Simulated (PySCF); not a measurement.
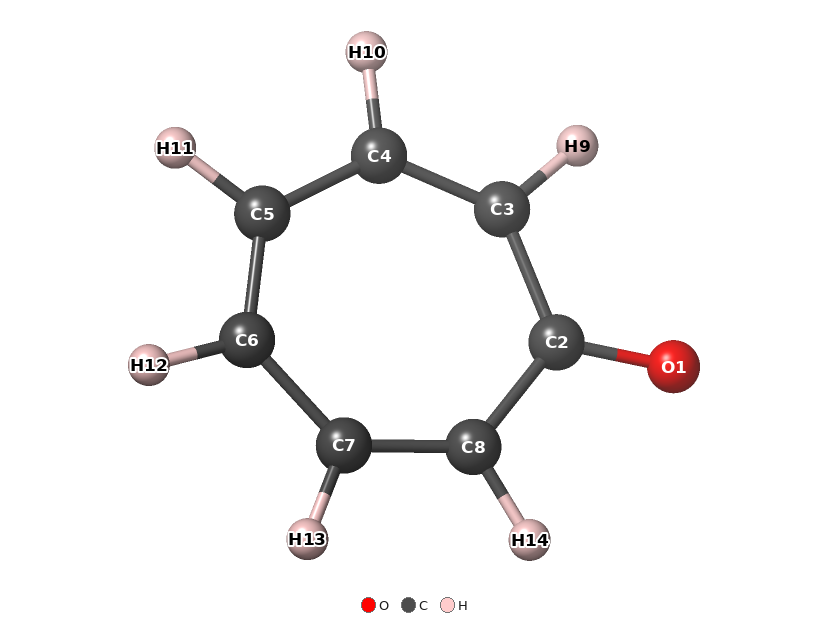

The geometry was computed by an optimisation with PBE0-D3(BJ)/def2-SVP. No frequency run is at hand to confirm it as a minimum. Method: TDDFT B3LYP/def2-SVPD, vertical, gas phase, core orbitals frozen in the response (PySCF 2.14.0), and the same with a continuum solvent (IEF-PCM, Bondi radii x 1.2, gas-phase geometry).

How do dipole (D), HOMO–LUMO gap (eV), lowest singlet (eV) change in chloroform (ε = 4.7), acetone (ε = 20.5)?

```tsv
medium	dipole (D)	HOMO–LUMO gap (eV)	lowest singlet (eV)
gas phase	4.71	4.18	3.32
chloroform	6.22	4.29	3.65
acetone	6.80	4.33	3.77
```

Timing: 3 timed runs behind this (TDDFT B3LYP/def2-SVPD; inputs of 14 atoms) took 26 to 33 s of wall time each, on one thread (processor not recorded).
